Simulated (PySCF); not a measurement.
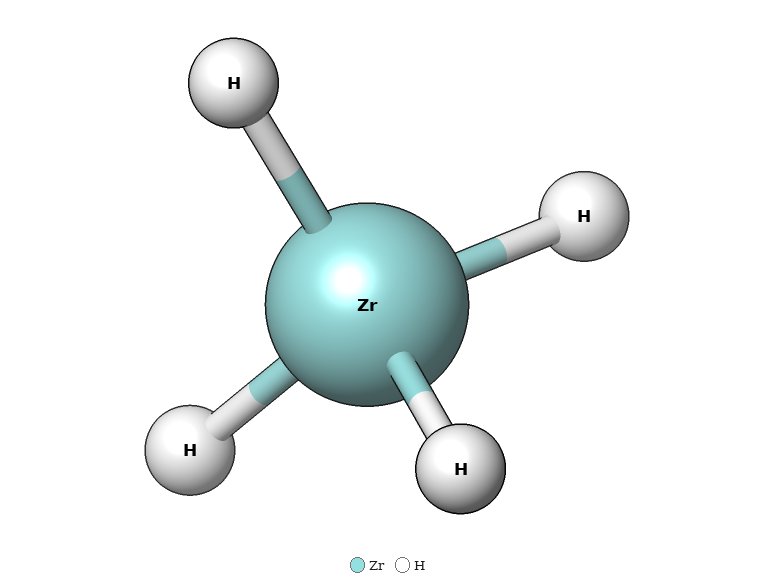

Charge 0, singlet. The computed structure is the end point of a PBE/def2-TZVP with core potentials optimisation. Method: RKS-based PBE, Zr def2-TZVP with ECP28, H def2-TZVP; scalar-relativistic core potentials; density fitting (PySCF 2.14.0).

**What is the mean static polarisability?**

52.8 bohr³.

**What is the HOMO energy (Kohn–Sham orbital)?**

−7.20 eV.

**Give the LUMO energy (Kohn–Sham orbital) at this level.**

−3.51 eV.

The search tried a few shapes and spins; others may lie lower.

Run time: the PySCF run behind this (5 atoms in its input) took 3.4 min (wall time) on 4 threads (processor not recorded).
